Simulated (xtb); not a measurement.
## Run report: C$_{3}$H$_{8}$SSi, frequency calculation (part 1 of 2)

System: C$_{3}$H$_{8}$SSi.
Method: GFN2-xTB, ALPB solvent benzene (xtb 6.7.1 later snapshot).

The geometry was optimised with GFN2-xTB/ALPB(benzene).

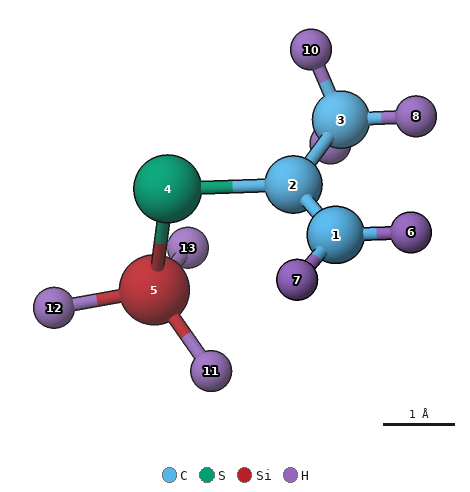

The structure as given in the input (ball-and-stick view, seen at a tilt; atoms are numbered from 1 in the order of the input). Bond lengths as drawn: C–C 1.32 to 1.49 Å, C–H 1.08 to 1.09 Å, C–S 1.80 Å, H–Si 1.45 to 1.46 Å and S–Si 2.15 Å.

**Input file (struc.xyz)**
```
13

C      0.68054     0.51566     1.69336
C      0.59408    -0.21046     0.59312
C      0.07944    -1.60819     0.51726
S      1.17419     0.47054    -0.96610
Si    -0.69086     1.15914    -1.78242
H      0.36462     0.12650     2.64743
H      1.07458     1.51718     1.68222
H     -0.17089    -1.97838     1.50895
H     -0.80857    -1.65150    -0.11372
H      0.83447    -2.25556     0.07212
H     -1.34205     1.96389    -0.75635
H     -0.26016     1.91399    -2.94559
H     -1.50900     0.00250    -2.13560
```

**File xtb.inp**
```
$hess
   isotope: 4,33.96787
$end
```

Run on 1 thread of Arm Neoverse N1, 98 GiB of memory available, shared host.

Launch command:
```bash
xtb struc.xyz --alpb benzene --hess -I xtb.inp --gfn2 > run.log 2> xtb.err
```

**What the program printed**
```
* xtb version 6.7.1
   ID    Z sym.   atoms
    1    6 C      1-3
    2   16 S      4
    3   14 Si     5
    4    1 H      6-13
mass of atom  4  changed to 33.967869999999998

           -------------------------------------------------
          |                Calculation Setup                |
           -------------------------------------------------

          program call               : xtb struc.xyz --alpb benzene --hess -I xtb.inp --gfn2
          coordinate file            : struc.xyz
          omp threads                :                     1

           -------------------------------------------------
          |                 G F N 2 - x T B                 |
           -------------------------------------------------

      * Hamiltonian:
        H0-scaling (s, p, d)           1.850000    2.230000    2.230000
        zeta-weighting                 0.500000
      * Dispersion:
        s8                             2.700000
        a1                             0.520000
        a2                             5.000000
        s9                             5.000000
      * Repulsion:
        kExp                           1.500000    1.000000
        rExp                           1.000000
      * Coulomb:
        alpha                          2.000000
        third order                    shell-resolved
        anisotropic                    true
        a3                             3.000000
        a5                             4.000000
        cn-shift                       1.200000
        cn-exp                         4.000000
        max-rad                        5.000000

      * Solvation model:               ALPB
        Solvent                        benzene
        Parameter file                 internal GFN2-xTB/ALPB
        Dielectric constant                7.0000E+00
        Reference state                gsolv [1 M gas/solution]
        Free energy shift                  4.6744E-03 Eh       2.9333E+00 kcal/mol
        Temperature                        2.9815E+02 K
        Density                            8.6700E-01 kg/L
        Solvent mass                       7.8110E+01 g/mol
        Interaction kernel             P16
        Born radius scaling (c1)           1.6914E+00
        Born radii integrator          GBOBC
        Born offset                        0.0000E+00 a0       0.0000E+00 AA
        H-bond correction              false
        Ion screening                  false
        Surface tension                    1.0000E-05 Eh       1.5569E+01 dyn/cm
        Grid points                               230 per atom

          ...................................................
          :                      SETUP                      :
          :.................................................:
          :  # basis functions                  40          :
          :  # atomic orbitals                  38          :
          :  # shells                           20          :
          :  # electrons                        30          :
          :  max. iterations                   250          :
          :  Hamiltonian                  GFN2-xTB          :
          :  restarted?                      false          :
          :  GBSA solvation                   true          :
          :  PC potential                    false          :
          :  electronic temp.          300.0000000     K    :
          :  accuracy                    1.0000000          :
          :  -> integral cutoff          0.2500000E+02      :
          :  -> integral neglect         0.1000000E-07      :
          :  -> SCF convergence          0.1000000E-05 Eh   :
          :  -> wf. convergence          0.1000000E-03 e    :
          :  Broyden damping             0.4000000          :
          :  net charge                          0          :
          :  unpaired electrons                  0          :
          ...................................................

 iter      E             dE          RMSdq      gap      omega  full diag
   1    -15.5544580 -0.155545E+02  0.702E+00    4.96       0.0  T
   2    -15.6724736 -0.118016E+00  0.281E+00    3.91       1.0  T
   3    -15.6723236  0.149958E-03  0.207E+00    3.94       1.0  T
   4    -15.6811310 -0.880736E-02  0.111E+00    3.90       1.0  T
   5    -15.6842069 -0.307591E-02  0.479E-01    3.85       1.0  T
   6    -15.6841656  0.413206E-04  0.349E-01    3.88       1.0  T
   7    -15.6844305 -0.264953E-03  0.806E-02    3.87       1.0  T
   8    -15.6844342 -0.371451E-05  0.264E-02    3.86       1.1  T
   9    -15.6844352 -0.935511E-06  0.135E-02    3.86       2.1  T
  10    -15.6844353 -0.118889E-06  0.564E-03    3.86       4.9  T
  11    -15.6844353 -0.190207E-07  0.226E-03    3.86      12.3  T
  12    -15.6844353 -0.553507E-08  0.722E-04    3.86      38.4  T
  13    -15.6844353 -0.543283E-09  0.174E-04    3.86     159.7  T

   *** convergence criteria satisfied after 13 iterations ***

         #    Occupation            Energy/Eh            Energy/eV
      -------------------------------------------------------------
         1        2.0000           -0.7454934             -20.2859
       ...           ...                  ...                  ...
         9        2.0000           -0.4596219             -12.5069
        10        2.0000           -0.4510893             -12.2748
        11        2.0000           -0.4497957             -12.2396
        12        2.0000           -0.4359789             -11.8636
        13        2.0000           -0.4301465             -11.7049
        14        2.0000           -0.3938218             -10.7164
        15        2.0000           -0.3683240             -10.0226 (HOMO)
        16                         -0.2264195              -6.1612 (LUMO)
        17                         -0.2067300              -5.6254
        18                         -0.1943801              -5.2894
        19                         -0.1866291              -5.0784
        20                         -0.1718102              -4.6752
       ...                                ...                  ...
        38                          0.6887561              18.7420
      -------------------------------------------------------------
                  HL-Gap            0.1419045 Eh            3.8614 eV
             Fermi-level           -0.2973717 Eh           -8.0919 eV

 SCC (total)                   0 d,  0 h,  0 min,  0.012 sec
 SCC setup                      ...        0 min,  0.000 sec (  2.897%)
 Dispersion                     ...        0 min,  0.000 sec (  0.657%)
 classical contributions        ...        0 min,  0.000 sec (  0.113%)
 integral evaluation            ...        0 min,  0.001 sec ( 12.094%)
 iterations                     ...        0 min,  0.007 sec ( 56.813%)
 molecular gradient             ...        0 min,  0.003 sec ( 26.409%)
 printout                       ...        0 min,  0.000 sec (  0.897%)

         :::::::::::::::::::::::::::::::::::::::::::::::::::::
         ::                     SUMMARY                     ::
         :::::::::::::::::::::::::::::::::::::::::::::::::::::
         :: total energy             -15.480914785303 Eh    ::
         :: w/o Gsasa/hb/shift       -15.474138133672 Eh    ::
         :: gradient norm              0.000098223158 Eh/a0 ::
         :: HOMO-LUMO gap              3.861417480193 eV    ::
         ::.................................................::
         :: SCC energy               -15.684416481896 Eh    ::
         :: -> isotropic ES            0.021853252202 Eh    ::
         :: -> anisotropic ES          0.002790981041 Eh    ::
         :: -> anisotropic XC          0.008769174550 Eh    ::
         :: -> dispersion             -0.009410296146 Eh    ::
         :: -> Gsolv                  -0.007892780148 Eh    ::
         ::    -> Gelec               -0.001116128517 Eh    ::
         ::    -> Gsasa               -0.011451100257 Eh    ::
         ::    -> Ghb                  0.000000000000 Eh    ::
         ::    -> Gshift               0.004674448626 Eh    ::
         :: repulsion energy           0.203501696593 Eh    ::
         :: add. restraining           0.000000000000 Eh    ::
         :: total charge               0.000000000000 e     ::
         :::::::::::::::::::::::::::::::::::::::::::::::::::::

           -------------------------------------------------
          |                Numerical Hessian                |
           -------------------------------------------------
step length          :   0.00500
SCC accuracy         :   0.30000
Hessian scale factor :   1.00000
frozen atoms in %    :   0.00000    0
RMS gradient         :   0.00010
estimated CPU  time      0.01 min

writing file <hessian>, containing the non-mass-weighted Hessian matrix in atomic units (Eₕ/Bohr²).

 projected vibrational frequencies (cm⁻¹)
eigval :       -0.00    -0.00    -0.00     0.00     0.00     0.00
eigval :      -38.88    87.74   125.07   134.28   309.84   365.54
eigval :      426.64   494.99   534.45   558.45   626.68   682.57
eigval :      733.18   764.08   776.42   878.43   938.68  1004.72
eigval :     1037.22  1161.18  1381.77  1401.19  1458.34  1471.67
eigval :     1695.93  2282.07  2312.02  2363.27  2996.89  3015.93
eigval :     3032.28  3092.55  3130.39
           -------------------------------------------------
          |                Property Printout                |
           -------------------------------------------------

    * Orbital Energies and Occupations

         #    Occupation            Energy/Eh            Energy/eV
      -------------------------------------------------------------
         1        2.0000           -0.7454948             -20.2859
       ...           ...                  ...                  ...
         3        2.0000           -0.6295069             -17.1298
         4        2.0000           -0.6017921             -16.3756
         5        2.0000           -0.5442695             -14.8103
         6        2.0000           -0.5135198             -13.9736
         7        2.0000           -0.4982601             -13.5583
         8        2.0000           -0.4930925             -13.4177
         9        2.0000           -0.4596222             -12.5070
        10        2.0000           -0.4510899             -12.2748
        11        2.0000           -0.4497964             -12.2396
        12        2.0000           -0.4359794             -11.8636
        13        2.0000           -0.4301470             -11.7049
        14        2.0000           -0.3938223             -10.7165
        15        2.0000           -0.3683243             -10.0226 (HOMO)
        16                         -0.2264201              -6.1612 (LUMO)
        17                         -0.2067313              -5.6254
        18                         -0.1943814              -5.2894
        19                         -0.1866302              -5.0785
        20                         -0.1718113              -4.6752
        21                         -0.0845704              -2.3013
        22                         -0.0656004              -1.7851
        23                         -0.0451153              -1.2276
        24                          0.0058943               0.1604
        25                          0.0462433               1.2583
        26                          0.0619075               1.6846
       ...                                ...                  ...
        38                          0.6887550              18.7420
      -------------------------------------------------------------
                  HL-Gap            0.1419042 Eh            3.8614 eV
             Fermi-level           -0.2973722 Eh           -8.0919 eV
```
